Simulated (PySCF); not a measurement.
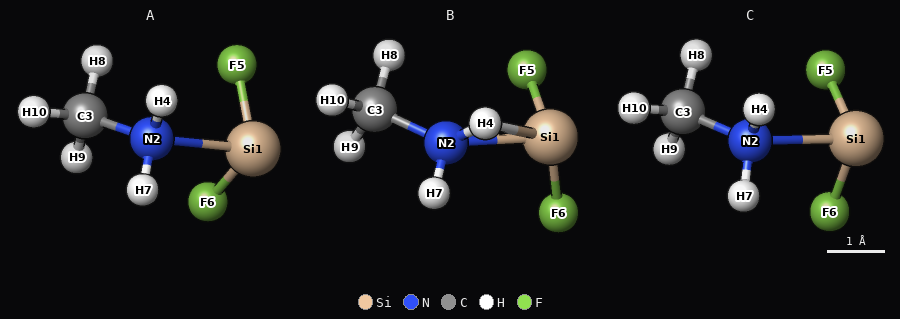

3 geometries from one relaxation of CH$_{5}$F$_{2}$NSi (started from a transition state, displaced along its imaginary mode), in shuffled order. Style: ball-and-stick. Shown from a free direction.

Computed with RKS PBE0-D4/def2-TZVP, density fitting in PySCF. 

Q: Put them in the order of the run, from the start to the converged end.

A: B, C, A. They are steps 0, 6, 26, at +1.128 eV, +0.043 eV relative to the last. Over 26 geometry steps the energy falls by 1.128 eV. The atom that moves furthest after the best rigid fit is F6 (0.96 Å). Largest moves by element: F 0.96 Å, H 0.62 Å, Si 0.27 Å, N 0.22 Å, C 0.22 Å. Near-neighbour distances that change, for instance: Si1–H4 1.827 → 2.562 Å, Si1–N2 1.966 → 2.078 Å, Si1–F5 1.605 → 1.641 Å, N2–C3 1.498 → 1.473 Å. Among the angles between lasting bonds that change: Si1–N2–H4 66.9° → 106.7°, C3–N2–H4 133.2° → 110.7°, N2–Si1–F6 104.4° → 88.8°.

Cost: the PBE0-D4/def2-TZVP run behind this (10 atoms in its input) took 18 min of wall time on 4 threads of Intel Xeon at 2.5 GHz. The host was shared, so the time is rough.
